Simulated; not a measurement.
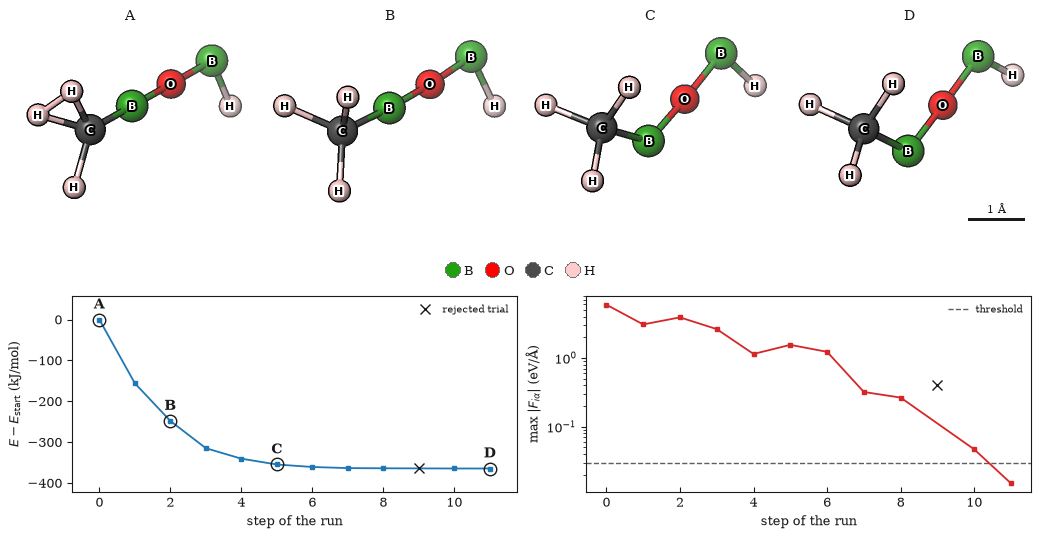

Frames of a relaxation of CH₄B₂O, marked on the history of the run. Style: ball-and-stick. Shown from a free direction.



These are results of RKS PBE-D4/def2-SVP, not measurements. (force threshold 0.03 eV/Å; at most 250 steps)

Q: What happens along the run?

A: After 10 accepted moves (11 points after the start) the energy has fallen by 364.4 kJ/mol. Largest force component: 6 eV/Å at the start, 0.015 eV/Å at the end. The line search rejected the trial step at point 9 of the run, counted from 0. The largest move after the best rigid fit is that of a B atom, 0.82 Å. By element the largest moves are B 0.82 Å, H 0.78 Å, O 0.41 Å, C 0.12 Å. Among the contacts that change: H–H 0.813 → 1.790 Å, B–C 1.386 → 1.552 Å, C–H 1.060 → 1.115 Å, B–O 1.290 → 1.323 Å. Among the angles between lasting bonds that change: H–C–H 44.6° → 106.8°, O–B–C 180.0° → 126.6°, B–C–H 135.5° → 106.0°. From step 0 to 2: an H atom moves most (0.37 Å), energy −248.0 kJ/mol. From step 2 to 5: a B atom moves most (0.59 Å), energy −106.6 kJ/mol. From step 5 to 11: H atoms move most (0.20 Å), energy −9.80 kJ/mol.

```tsv
step	E − E(0), kJ/mol	largest force component, eV/Å	note
0	0.00	5.9548	
1	-155.88	3.0748	
2	-248.01	3.8937	
3	-314.76	2.6290	
4	-340.35	1.1437	
5	-354.60	1.5503	
6	-360.70	1.2281	
7	-363.43	0.3200	
8	-363.89	0.2653	
9	-362.91	0.4072	rejected
10	-364.37	0.0469	
11	-364.40	0.0150
```

Run time: the run behind this (8 atoms in its input) took 7 s (wall time) on 2 threads of Intel Xeon 6975P-C. Command: `dft run in.yaml --threads 2 --pin off --events-out ev --progress --plain --max-ram 4352MiB`. The host was shared with other jobs. The program was a development build.
